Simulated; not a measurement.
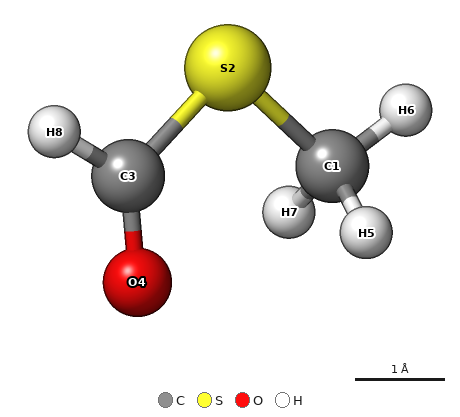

This is the input geometry for a relaxation of C$_{2}$H$_{4}$OS. The picture is a ball-and-stick view, seen at a tilt.

The start comes from PBE-D4/def2-SVP.

Computed with an electronic-structure code, RKS PBE0-D4/def2-TZVP.

The input:
```yaml
crystal:
  periodic: [false, false, false]
  atoms:
    - {symbol: C, position_ang: [-0.513198, 1.064961, -0.164896]}
    - {symbol: S, position_ang: [0.449977, 0.180677, 1.099644]}
    - {symbol: C, position_ang: [0.692996, -1.358991, 0.239577]}
    - {symbol: O, position_ang: [0.283836, -1.617962, -0.872563]}
    - {symbol: H, position_ang: [0.039487, 1.071341, -1.123313]}
    - {symbol: H, position_ang: [-0.655528, 2.097901, 0.202326]}
    - {symbol: H, position_ang: [-1.494561, 0.575622, -0.312713]}
    - {symbol: H, position_ang: [1.289290, -2.070748, 0.876238]}
basis:
  gaussian: {orbitals: def2-TZVP}
hamiltonian: {xc: pbe0, dispersion: d4}
relax: {f_tol: 0.005, max_steps: 150}
```

What does the optimiser find from here?

H7 moves most after the best rigid fit: 0.076 Å. By element the largest moves are H 0.076 Å, O 0.064 Å, S 0.050 Å, C 0.023 Å. Some distances before and after: S2–C3 1.780 → 1.751 Å, C1–S2 1.819 → 1.795 Å, C3–H8 1.126 → 1.106 Å, C1–H5 1.106 → 1.089 Å. After 9 accepted moves (10 points after the start) the energy has fallen by 4.67 kJ/mol. Largest force component: 1.3 eV/Å at the start, 0.00055 eV/Å at the end. The line search rejected the trial step at point 9 of the run, counted from 0. The forces were under the threshold at step 6 (counted from 0), but the run went on from there.

The structure at the end:

```xyz
8

C    -0.4972    1.0573   -0.1705
S     0.4799    0.1915    1.0615
C     0.6761   -1.3460    0.2471
O     0.2348   -1.6263   -0.8324
H     0.0551    1.1251   -1.1063
H    -0.6905    2.0545    0.2227
H    -1.4367    0.5336   -0.3392
H     1.2708   -2.0469    0.8614
```

After the run, drawn alike:

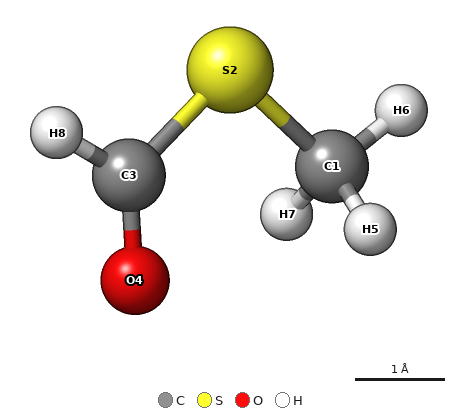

Cost: a run of the PBE0-D4/def2-TZVP relaxation behind this (8 atoms in its input) took 33 s on 2 threads of Arm Neoverse V1. The command was `dft run in.yaml --threads 2 --pin off --events-out ev --progress --plain --max-ram 4352MiB`. The host was shared, and the program was a development build.
